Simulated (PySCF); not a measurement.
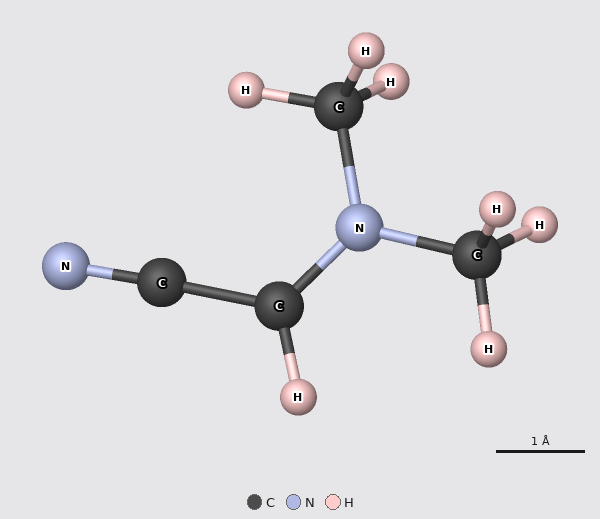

Fig. 1: The structure as given in the input (ball-and-stick view, seen at a tilt).

NMR shielding calculation, with input and output: C$_{4}$H$_{7}$N$_{2}$ (charge +1)

System: C$_{4}$H$_{7}$N$_{2}$, charge +1.
Method: GIAO HF/pcSseg-1 NMR shielding, non-relativistic, gas phase (PySCF 2.14.0).

The geometry comes from this level: GFN2-xTB. It belongs to a series of runs on one base structure; here: HF/pcSseg-1; aux def2-universal-jkfit. Figures and captions count atoms from 1; the log counts them from 0 in places.

Log
```
final grid: 104424 points
cycle   1  E = -263.8953449868  dE =  1.850e+00  |g| = 8.430e-01  |ddm| = 3.035e+00
cycle   2  E = -264.0111129594  dE = -1.158e-01  |g| = 6.876e-01  |ddm| = 1.124e+00
cycle   3  E = -264.1134357182  dE = -1.023e-01  |g| = 1.154e-01  |ddm| = 5.773e-01
cycle   4  E = -264.1172239684  dE = -3.788e-03  |g| = 4.452e-02  |ddm| = 1.224e-01
cycle   5  E = -264.1177698176  dE = -5.458e-04  |g| = 1.424e-02  |ddm| = 6.384e-02
cycle   6  E = -264.1178259100  dE = -5.609e-05  |g| = 4.297e-03  |ddm| = 1.532e-02
cycle   7  E = -264.1178370077  dE = -1.110e-05  |g| = 1.668e-03  |ddm| = 9.336e-03
cycle   8  E = -264.1178388893  dE = -1.882e-06  |g| = 7.472e-04  |ddm| = 2.584e-03
cycle   9  E = -264.1178396181  dE = -7.288e-07  |g| = 3.726e-04  |ddm| = 1.461e-03
cycle  10  E = -264.1178398765  dE = -2.585e-07  |g| = 1.199e-04  |ddm| = 1.162e-03
cycle  11  E = -264.1178398967  dE = -2.016e-08  |g| = 4.155e-05  |ddm| = 3.145e-04
cycle  12  E = -264.1178398984  dE = -1.727e-09  |g| = 2.340e-05  |ddm| = 8.629e-05
cycle  13  E = -264.1178398988  dE = -3.382e-10  |g| = 7.534e-06  |ddm| = 4.299e-05
converged SCF energy = -264.1178398988

GIAO shielding tensors (ppm)
atom      isotropic    diamagn.    paramagn.     s11        s22        s33       span
  0 C      150.219     246.502     -96.283    128.073    133.255    189.329     61.256
  1 N       17.871     334.455    -316.584   -194.356      7.627    240.343    434.699
  2 C      148.561     244.229     -95.668    125.797    128.802    191.085     65.289
  3 C       28.459     250.500    -222.041    -80.540     31.005    134.911    215.450
  4 C       88.776     263.104    -174.328    -32.628    -32.585    331.540    364.168
  5 N     -151.032     332.591    -483.623   -332.527   -261.595    141.027    473.554
  6 H       28.117      29.094      -0.976     24.316     25.721     34.314      9.998
  7 H       28.153      29.173      -1.020     24.133     26.162     34.164     10.030
  8 H       27.188      30.343      -3.155     22.288     27.636     31.640      9.352
  9 H       28.008      28.334      -0.326     23.762     26.580     33.682      9.920
 10 H       27.969      28.126      -0.157     23.930     26.061     33.916      9.986
 11 H       27.957      28.073      -0.116     24.097     25.726     34.047      9.950
 12 H       24.192      27.376      -3.184     20.489     24.274     27.814      7.325
```

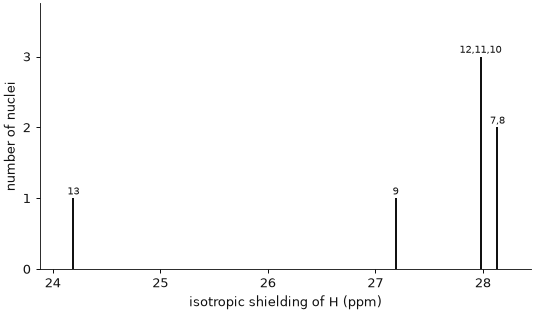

Fig. 2: Isotropic shieldings of the hydrogen nuclei in this fixed geometry, labelled by atom number; shielding grows to the right, so chemical shift grows to the left. The least shielded is H13 (24.2 ppm), the most shielded H8 (28.2 ppm).

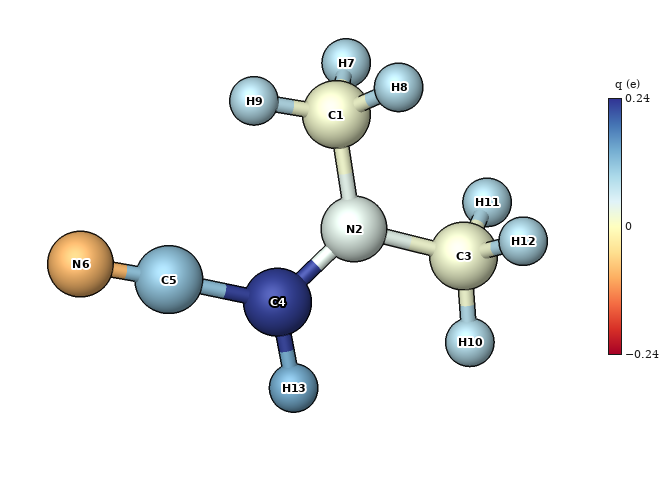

Fig. 3: Hirshfeld charges, as the colour of each atom (ball-and-stick view, seen at a tilt; atoms are numbered from 1 in the order of the input). By element: C +0.01 to +0.23, N −0.08 to +0.04 and H +0.08 to +0.14 e.

This output came from the following input.

Input file
```
{"job": {"kind": "nmr", "xc": "HF", "basis": "pcSseg-1", "pop": true, "scf": {"aux": "def2-universal-jkfit"}}, "charge": 1, "multiplicity": 1}
C      0.406018     1.175999     0.414143
N     -0.166919    -0.058857    -0.040262
C     -1.582597    -0.035590    -0.260765
C      0.531764    -1.113254    -0.237941
C      1.933081    -1.175624    -0.055512
N      3.066922    -1.256471     0.075166
H      0.007585     1.429052     1.400096
H      0.129426     1.986750    -0.262944
H      1.491518     1.116262     0.478629
H     -1.967261    -1.018244    -0.527638
H     -2.095417     0.319314     0.635891
H     -1.819783     0.665973    -1.064796
H      0.061276    -2.034824    -0.571794
```

The first line tells a small driver script what to run in PySCF; the rest is the geometry in Å.

Command:
```bash
OMP_NUM_THREADS=1 python <driver script> task.json out
```

Results in brief

- outcome: converged
- total energy: −264.117840 hartree
- HOMO: −17.63 eV
- LUMO: −4.64 eV
- isotropic shielding, C: 28.5 to 150.2 ppm
- isotropic shielding, N: −151.0 to 17.9 ppm
- isotropic shielding, H: 24.2 to 28.2 ppm
- hardware: 1 CPU thread, shared host
- wall time: 3.5 s
- peak memory: 0.6 GiB

Notes

Settings chosen away from the usual ones: HF/pcSseg-1; aux def2-universal-jkfit.

Hardware: one thread of Arm Neoverse V2. The machine was shared with other jobs.
